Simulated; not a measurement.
# Ab initio melt-quench of B22.5Ba6.7O60.7Si10.1 (178 atoms), part 7 of 7

Aim: cool B22.5Ba6.7O60.7Si10.1 (178 atoms) from the melt with forces from DFT, and see what structure freezes in.

Kohn-Sham DFT, PBE, PAW (set soft_2), plane waves.

The cell: 40 B, 12 Ba, 108 O and 18 Si. Sampling is at Γ alone, for a cell whose shortest periodic width is 13 Å. No spin–orbit coupling is included.

So far, density (g/cm³): step 5 (structure statistics late in the run) 3.35; step 8 (distances and neighbours late in the run) 3.35; step 10 (local order after relaxation) 3.03.

### Step 12. Functional HSE06 (continued)

Level of this step: Kohn-Sham DFT, HSE06, PAW (set soft_2), plane waves.

Löwdin charges by element and coordination (they lack the spilled electrons, 0.061 e an atom on average):

```tsv
element	coordination	atoms	mean charge (e)	spread	least	most
B	all	40	0.658	0.045	0.577	0.729
B	2	1	0.619	0	0.619	0.619
B	3	30	0.666	0.0478	0.577	0.729
B	4	9	0.633	0.0191	0.599	0.663
Ba	all	12	1.87	0.0131	1.85	1.89
Ba	6	4	1.87	0.0081	1.86	1.88
Ba	7	6	1.87	0.012	1.85	1.89
Ba	8	1	1.89	0	1.89	1.89
Ba	9	1	1.85	0	1.85	1.85
O	all	108	-0.648	0.149	-1.06	-0.347
O	2	48	-0.606	0.139	-1.05	-0.402
O	3	52	-0.664	0.133	-1.04	-0.347
O	4	7	-0.82	0.182	-1.06	-0.552
O	5	1	-0.618	0	-0.618	-0.618
Si	all	18	1.78	0.0505	1.63	1.85
Si	4	16	1.78	0.0531	1.63	1.85
Si	5	2	1.76	0.0042	1.76	1.76
```

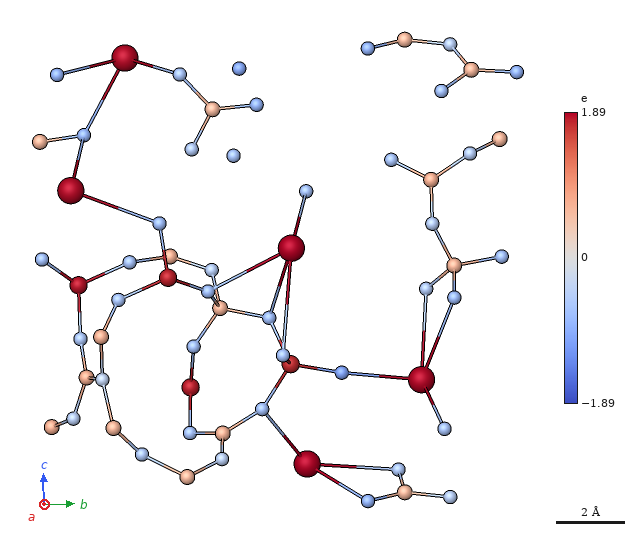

Atoms coloured by Löwdin charge. Drawn is a slice 4 Å thick, seen along the normal of the bc plane. Bonds to atoms that aren't drawn are left out.

States in the cell by windows of 1 eV, zero at the Fermi level; some projections on atomic orbitals stand beside the total:

```tsv
from (eV)	to (eV)	total	O p	B p	Ba p
-18	-16	0.0	0.0	0.0	0.0
-16	-15	5.4	0.1	0.0	5.2
-15	-14	53.8	4.1	0.5	48.1
-14	-13	31.6	12.6	0.9	13.3
-13	-12	30.3	20.8	2.1	0.5
-12	-11	35.6	24.8	3.9	0.4
-11	-10	49.1	34.9	7.5	0.3
-10	-9	48.2	34.8	7.7	0.3
-9	-8	52.7	39.3	7.0	0.4
-8	-7	70.5	56.5	6.0	0.6
-7	-6	98.8	86.8	4.5	0.6
-6	-5	110.7	102.8	2.3	0.6
-5	-4	100.3	95.2	1.2	0.6
-4	-3	30.9	29.4	0.4	0.2
-3	-2	2.0	1.9	0.0	0.0
-2	2	0.0	0.0	0.0	0.0
2	3	2.0	0.0	0.0	0.0
3	4	27.9	1.7	4.5	0.0
4	5	65.9	5.6	17.1	0.1
```

The curve was stored every 0.10 eV, coarse against its broadening of 0.08 eV, so these counts are rough.

Between -26 and -18 eV lie 214 more states.

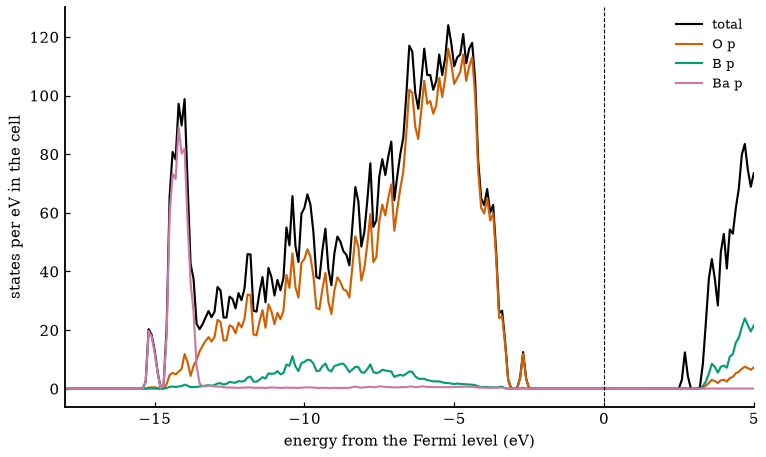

Total and projected density of states, with the broadening of the input.

Not all projections were asked for or kept, so they needn't add up to the total.

The levels nearest the highest filled one (over half full), pooled over k-points and spins:

```tsv
level less the highest filled one (eV)	occupation
-0.891	2
-0.872	2
-0.745	2
-0.709	2
-0.605	2
0	2
5.41	0
6.06	0
6.16	0
6.21	0
6.25	0
6.32	0
```

### Step 13. Summary of results

* mean temperature, second half (liquid at 2100 K): 2237 K
* temperature swing, second half (liquid at 2100 K): 99.16 K
* mean pressure, second half (liquid at 2100 K): 7.319 GPa
* slope of the conserved energy against time, by least squares (liquid at 2100 K): -3.235 meV/atom/ps
* mean temperature, second half (held at 300 K): 300.7 K
* temperature swing, second half (held at 300 K): 15.26 K
* slope of the conserved energy against time, by least squares (held at 300 K): -0.0408 meV/atom/ps
* energy change in the relaxation (cell and atoms relaxed): -62.13 meV/atom
* r.m.s. displacement (cell and atoms relaxed): 0.329 Å
* largest displacement (cell and atoms relaxed): 1.17 Å
* free energy per atom: -845.7725 eV/atom
* density: 3.035 g/cm³
* pressure: 0.01021 GPa
* r.m.s. force component: 0.0076 eV/Å
* gap (highest filled to lowest empty level): 3.811 eV
* wall time of the 8 DFT runs: 27 min

In words: Melting at 2800 K: by the end of the lags followed (0.22 ps), the least mobile element has a mean square displacement of 1.3 Å², too little over such short lags to show that the memory of the start is lost. Melting at 2800 K: the mean temperature of 3521 K lies well off the 2800 K of the input, so the thermostat hasn't yet brought the run to equilibrium. Liquid at 2100 K: by the end of the lags followed (0.22 ps), the least mobile element has a mean square displacement of 0.73 Å², too little over such short lags to show that the memory of the start is lost. Liquid at 2100 K: the potential energy still drifts by -56 meV/atom between the last two quarters, so the cell isn't at equilibrium and its averages are those of a relaxing fluid. Liquid at 2100 K: 79 % of the oxygens bridge two formers (Si and B) and 18 % are non-bridging; 4 % join three. Quench from 2100 to 300 K: the potential energy falls by 286 meV/atom from the first block (2095 K) to the last (499 K); harmonic vibrations alone would give 206 meV/atom, and the rest comes from structural change and anharmonicity.

Held at 300 K: by these cutoffs 75 % of B atoms have 3, 33 % of Ba atoms have 8, 50 % of O atoms have 3 and 89 % of Si atoms have 4 bonded neighbours. Held at 300 K: 85 % of the oxygens bridge two formers (Si and B) and 14 % are non-bridging; 1 % join three. Cell and atoms relaxed: the relaxation changed the energy by -62.1 meV/atom, and atoms moved by 0.33 Å r.m.s., 1.2 Å at most. Cell and atoms relaxed: counting bonds as in the table, 75 % of B atoms have 3, 50 % of Ba atoms have 7, 48 % of O atoms have 3 and 89 % of Si atoms have 4 bonded neighbours. Cell and atoms relaxed: 85 % of the oxygens bridge two formers (Si and B) and 14 % are non-bridging; 1 % join three. Between filled and empty levels lie 3.81 eV (at Γ alone); a semilocal functional tends to put such gaps too low. In a disordered cell it changes from sample to sample, and tail or defect levels can set it. HSE06 at the same geometry puts the gap at 5.41 eV, a change of +1.60 eV.

**Limits.** The cell was cooled in DFT dynamics at 1304 K/ps, far faster than any laboratory quench, so it likely holds more defects and strain than a real glass. At the set density the liquid holds a mean pressure of 7.3 GPa, so this isn't the functional's own density for the liquid at that temperature.

Against the measurements quoted at the start:

```tsv
quantity	measured	this cell	difference	method of the measurement
density, glass	3.35 g/cm³	3.03 g/cm³	-9.4 %	measured density (Glaze, Young and Finn method)
nearest Si–O distance, glass	1.6 Å	1.65 Å	+3.4 %	X-ray diffraction, RDF
nearest Ba–O distance, glass	2.8 Å	2.81 Å	+0.4 %	X-ray diffraction, RDF
number of O about Si, glass	4.3	4.11	-4.4 %	X-ray diffraction, RDF peak area
```

The cell differs from the measured distances by up to 3.4 %, neighbour counts by up to 4.4 % and density by up to 9.4 %. Distances of this cell are positions of the first main peak of g(r), or bond means where the peak is narrow; means over all bonds within a cutoff lie farther out for broad shells. The structures come from short DFT dynamics in a small cell, at a density set beforehand until any relaxation of the cell. Our coordination numbers hang on a cutoff, and experiments count neighbours in their own ways.

Measured cost of the runs behind these results (Ba6Si9B20O54, 178 atoms, k-mesh 1×1×1, cutoff 420 eV), all on 1 × NVIDIA GB200 (shared by up to 2 runs) with 32 threads of Arm Neoverse V2, shared host:

| run | level | wall time |
| --- | --- | --- |
| cell relaxation | PBE | 52 s |
| SCF and DOS | PBE | 3.1 s |
| SCF and DOS | HSE06 | 35 s |

[Logs are printed without paths, hosts, clocks, repeated set-up lines and the standing remarks that a program may print on its own settings, such as how far it seeks lower states.]

[Hosts, paths, dates, database ids (printed as entryN), source tags and the programs' standing remarks are cut or masked in the printed files.]
